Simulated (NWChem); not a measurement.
# Run report: Si₂H₅O (charge −1), energy and gradient calculation

The run: energy and gradient calculation of Si₂H₅O, charge −1. Method and program: B3LYP/6-31G*, RKS (NWChem 7.3.0).

The geometry comes from this level: GFN2-xTB.

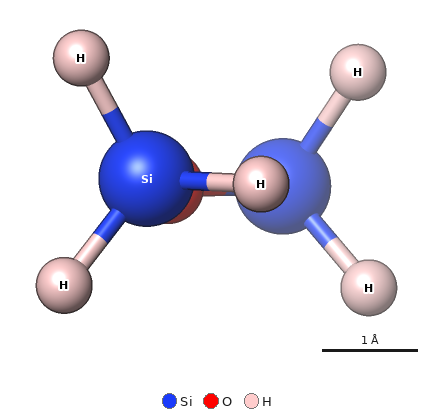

The structure as given in the input (ball-and-stick view, seen at a tilt).

## Input file
```python
from ase import Atoms
from ase.calculators.nwchem import NWChem

system = Atoms(['Si', 'O', 'Si', 'H', 'H', 'H', 'H', 'H'], positions=[
    [-1.594570, 0.686780, -1.042090],
    [-0.672910, -0.455190, -0.059600],
    [0.689930, -0.684420, 0.659530],
    [-0.565370, 0.928600, -2.116000],
    [-1.346610, 1.932410, -0.231050],
    [1.223260, -2.009660, 0.261750],
    [0.496230, -0.691210, 2.131730],
    [1.770030, 0.292690, 0.395720],
])

calc = NWChem(
    label='h5osi2',
    theory='dft',
    memory='2200 mb',
    basis='6-31G*',
    basispar='spherical bse',
    charge=-1,
    dft={'xc': 'b3lyp', 'mult': '1', 'grid': 'xfine', 'convergence': 'energy 1e-08', 'iterations': '100', 'mulliken': None},
)
system.calc = calc

forces = system.get_forces()
e = system.get_potential_energy()
print(f"E = {e:.6f} eV")
print("forces (eV/A):")
for s, f in zip(system.symbols, forces):
    print(f"{s:2s} {f[0]:10.5f} {f[1]:10.5f} {f[2]:10.5f}")
print("dipole (e A):", system.get_dipole_moment().round(4))
```

## File h5osi2.nwi
```
title "h5osi2"

permanent_dir h5osi2

scratch_dir h5osi2

start h5osi2

geometry units angstrom nocenter noautosym noautoz
  Si -1.5945700000000000e+00 6.8677999999999995e-01 -1.0420900000000000e+00
  O  -6.7291000000000001e-01 -4.5518999999999998e-01 -5.9600000000000000e-02
  Si 6.8993000000000004e-01 -6.8442000000000003e-01 6.5952999999999995e-01
  H  -5.6537000000000004e-01 9.2859999999999998e-01 -2.1160000000000001e+00
  H  -1.3466100000000001e+00 1.9324100000000000e+00 -2.3105000000000001e-01
  H  1.2232600000000000e+00 -2.0096599999999998e+00 2.6174999999999998e-01
  H  4.9623000000000000e-01 -6.9120999999999999e-01 2.1317300000000001e+00
  H  1.7700300000000000e+00 2.9269000000000001e-01 3.9572000000000002e-01
end

charge -1

memory 2200 mb

basis spherical bse noprint
   * library 6-31G*
end

dft
  xc b3lyp
  mult 1
  grid xfine
  convergence energy 1e-08
  iterations 100
  mulliken
end

task dft gradient
```

Run as:
```bash
export ASE_NWCHEM_COMMAND="nwchem PREFIX.nwi > PREFIX.nwo"
python run.py
```

## Log
```
E = -17884.951614 eV
forces (eV/A):
Si   -1.33379   -0.61218   -0.22878
O    -1.62103    0.21710   -0.86245
Si    0.95856   -0.37446    0.66556
H     0.58724    0.33255   -0.33743
H     0.36037    0.63537    0.22816
H     0.41246   -0.38567    0.12835
H     0.24189   -0.10917    0.46480
H     0.39430    0.29645   -0.05826
dipole (e A): [ 1.2726 -0.2687  0.6809]
```

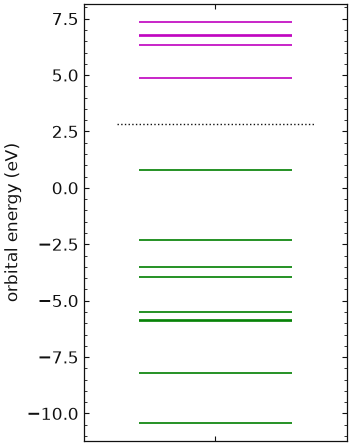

Orbital energies near the frontier; the dotted line parts filled from empty levels, and levels within 0.02 eV of each other stand side by side. Highest filled 0.78 eV, lowest empty 4.87 eV, 4.09 eV apart.

## Summary

- outcome: converged
- total energy: −657.259854 hartree
- basis functions: 60
- largest force: 1.849 eV/Å
- HOMO: 0.78 eV
- LUMO: 4.87 eV
- hardware: 1 thread of AMD EPYC (Zen 5), 16 GiB of memory available, shared host
- wall time: 13 s
- peak memory: 0.14 GiB
